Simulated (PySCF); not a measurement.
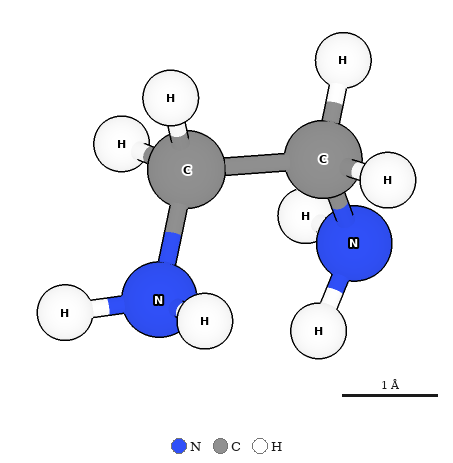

Fig. 1: The structure as given in the input (ball-and-stick view, seen at a tilt).

NMR shielding calculation of C$_{2}$H$_{8}$N$_{2}$

- system: C$_{2}$H$_{8}$N$_{2}$, SMILES NCCN
- method: GIAO PBE0/pcSseg-1 NMR shielding, non-relativistic, IEF-PCM water (PySCF 2.14.0)

The geometry comes from this level: PBE0-D3(BJ)/def2-SVP. Figures and captions count atoms from 1; the log counts them from 0 in places.

**Input file**
```
{"job": {"xc": "PBE0", "basis": "pcSseg-1", "solvent": "water", "kind": "nmr", "pop": false}, "charge": 0, "multiplicity": 1}
N     -1.608518     0.584865    -0.277244
C     -0.821043    -0.504213     0.257879
C      0.648992    -0.499192    -0.156817
N      1.262108     0.761782     0.219479
H     -1.700605     0.471237    -1.285858
H     -1.064135     1.439843    -0.154130
H     -1.279309    -1.466479    -0.025359
H     -0.871135    -0.466314     1.362924
H      1.152194    -1.399447     0.257853
H      0.704861    -0.591440    -1.255965
H      1.394036     0.804121     1.228604
H      2.183753     0.864549    -0.197392
```

The first line tells a small driver script what to run in PySCF; the rest is the geometry in Å.

Machine: 1 CPU thread, shared host.

Run as:
```bash
OMP_NUM_THREADS=1 python <driver script> task.json out
```

**Log**
```
coarse grid: 9256 points
cycle   1  E = -190.2242795272  dE =  2.404e-01  |g| = 4.125e-01  |ddm| = 2.796e+00
cycle   2  E = -190.2132921183  dE =  1.099e-02  |g| = 4.870e-01  |ddm| = 7.049e-01
cycle   3  E = -190.2636740574  dE = -5.038e-02  |g| = 3.562e-02  |ddm| = 3.749e-01
cycle   4  E = -190.2638869589  dE = -2.129e-04  |g| = 1.218e-02  |ddm| = 2.749e-02
cycle   5  E = -190.2639158188  dE = -2.886e-05  |g| = 4.941e-03  |ddm| = 1.218e-02
cycle   6  E = -190.2639215120  dE = -5.693e-06  |g| = 2.964e-04  |ddm| = 3.698e-03
final grid: 87376 points
cycle   7  E = -190.2817523442  dE = -2.242e-05  |g| = 7.934e-03  |ddm| = 1.830e-02
cycle   8  E = -190.2817467483  dE =  5.596e-06  |g| = 9.502e-03  |ddm| = 1.338e-02
cycle   9  E = -190.2817671988  dE = -2.045e-05  |g| = 3.996e-04  |ddm| = 7.027e-03
cycle  10  E = -190.2817672266  dE = -2.776e-08  |g| = 1.881e-04  |ddm| = 3.842e-04
cycle  11  E = -190.2817672339  dE = -7.325e-09  |g| = 2.386e-05  |ddm| = 1.287e-04
cycle  12  E = -190.2817672340  dE = -1.249e-10  |g| = 2.774e-06  |ddm| = 2.509e-05
```

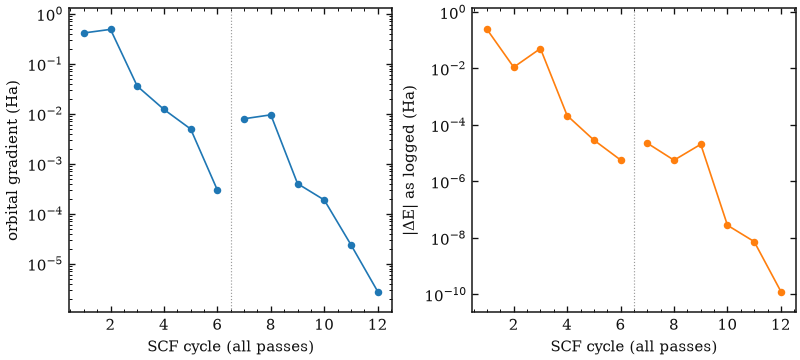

Fig. 2: Convergence of the self-consistent field: orbital gradient and size of the energy change against the SCF cycle. The dotted line marks the change from a coarse to the final integration grid. The first 6 cycles use a coarse grid, the final grid takes over at cycle 7, and the field converges after 12 cycles in all.

```
converged SCF energy = -190.2817672340

GIAO shielding tensors (ppm)
atom      isotropic    diamagn.    paramagn.     s11        s22        s33       span
  0 N      242.747     317.935     -75.188    209.808    237.507    280.927     71.119
  1 C      138.420     244.233    -105.813    120.289    138.564    156.408     36.119
  2 C      135.495     244.998    -109.503    122.601    136.853    147.031     24.430
  3 N      240.396     315.533     -75.137    194.317    250.513    276.359     82.042
  4 H       31.343      31.419      -0.076     24.915     27.239     41.876     16.962
  5 H       29.231      31.921      -2.690     20.906     28.837     37.951     17.045
  6 H       28.711      29.378      -0.668     24.154     27.788     34.190     10.037
  7 H       28.914      29.790      -0.876     23.781     28.270     34.689     10.908
  8 H       28.294      29.914      -1.620     23.054     27.443     34.385     11.332
  9 H       29.029      30.485      -1.456     24.935     27.827     34.325      9.390
 10 H       31.244      31.099       0.145     24.297     28.203     41.232     16.936
 11 H       30.407      30.163       0.244     22.919     26.895     41.407     18.488
```

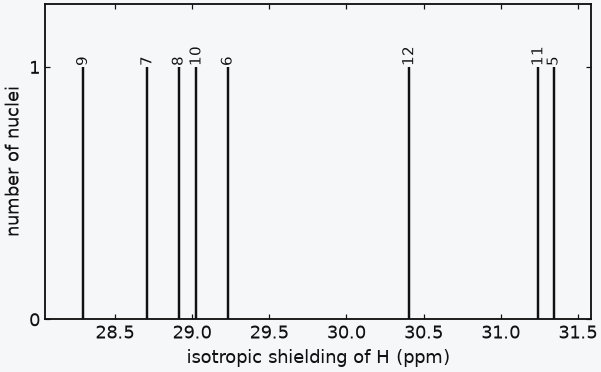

Fig. 3: Isotropic shieldings of the hydrogen nuclei in this fixed geometry, labelled by atom number; shielding grows to the right, so chemical shift grows to the left. The least shielded is H9 (28.3 ppm), the most shielded H5 (31.3 ppm).

**Results in brief**

- outcome: converged
- total energy: −190.281767 hartree
- HOMO: −6.73 eV
- LUMO: 1.64 eV
- dipole moment: 3.14 D
- isotropic shielding, N: 240.4 to 242.7 ppm
- isotropic shielding, C: 135.5 to 138.4 ppm
- isotropic shielding, H: 28.3 to 31.3 ppm
- wall time: 5.5 s
- peak memory: 0.56 GiB

Hardware: one thread of Arm Neoverse V2. The machine was shared with other jobs.
